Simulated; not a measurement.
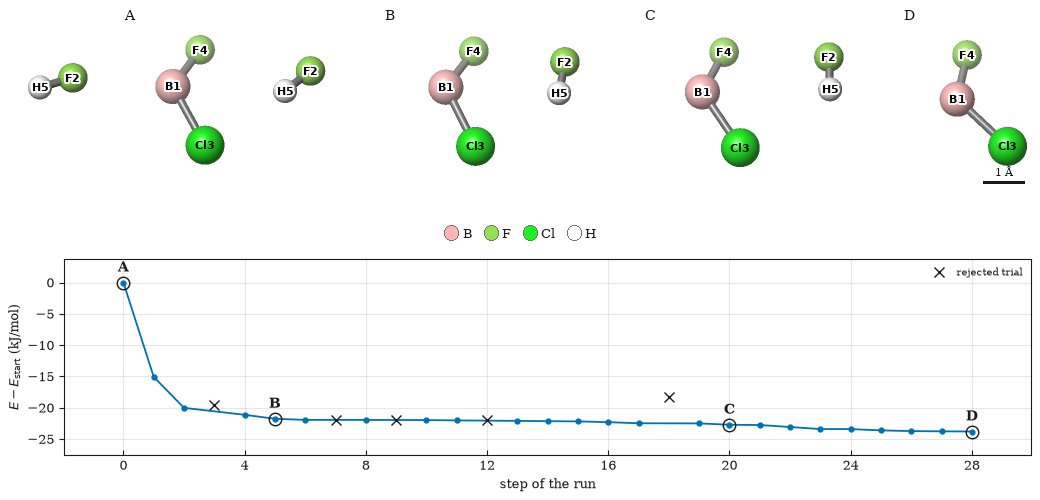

Frames of a relaxation of BHClF2 (multiplicity 2), marked on the history of the run. A ball-and-stick model, seen at a tilt.

The run was meant to prepare an end point of a later path (reaction) calculation, from a guessed geometry; whether the relaxed structure still is that end point isn't judged here.

All numbers below come from an electronic-structure code, UHF/def2-SVP.

Input
```yaml
crystal:
  periodic: [false, false, false]
  atoms:
    - { symbol: B, position_ang: [-0.033862, 0.0, -0.336043] }
    - { symbol: F, position_ang: [-0.140851, 0.0, 2.20583] }
    - { symbol: Cl, position_ang: [1.568358, 0.0, -1.079287] }
    - { symbol: F, position_ang: [-1.09907, 0.0, -1.077873] }
    - { symbol: H, position_ang: [0.173126, 0.0, 3.057373] }
magnetization:
  spin_polarized: true
  initial_magnetization: 1
basis:
  gaussian: { orbitals: def2-SVP }
hamiltonian:
  xc: hf
relax:
  f_tol: 0.03
  max_steps: 50
```

Launched with:
```bash
dft run input.yaml --threads 1 --pin off --max-ram 2048MiB --backend cpu --events-out ev --progress --plain --runs-dir out
```

**Describe the path.**

The largest move after the best rigid fit is that of F2, 0.80 Å. Largest moves by element: F 0.80 Å, Cl 0.57 Å, B 0.36 Å, H 0.26 Å. Near-neighbour distances that change, for instance: B1–Cl3 1.766 → 1.753 Å, B1–F4 1.298 → 1.290 Å, F2–H5 0.908 → 0.901 Å. Over 23 accepted moves (28 points after the start) the energy falls by 23.8 kJ/mol. Largest force component: 1 eV/Å at the start, 0.024 eV/Å at the end. The line search rejected the trial steps at points 3, 7, 9, 12, 18 of the run, counted from 0. The forces were under the threshold at step 10 (counted from 0), but the run went on from there. The run took 23 s on 1 thread of Arm Neoverse V2, with other jobs on the host, peak memory 0.12 GiB. From step 0 to 5: F2 moves most (0.58 Å), energy −21.8 kJ/mol. From step 5 to 20: H5 moves most (0.36 Å), energy −0.96 kJ/mol. From step 20 to 28: F4 moves most (0.46 Å), energy −1.08 kJ/mol.

Limits of the set-up: the start holds two separate molecules, 2.5 Å apart at their closest, whose relative position is a soft coordinate and is computed without a dispersion correction; Hartree-Fock leaves out electron correlation.
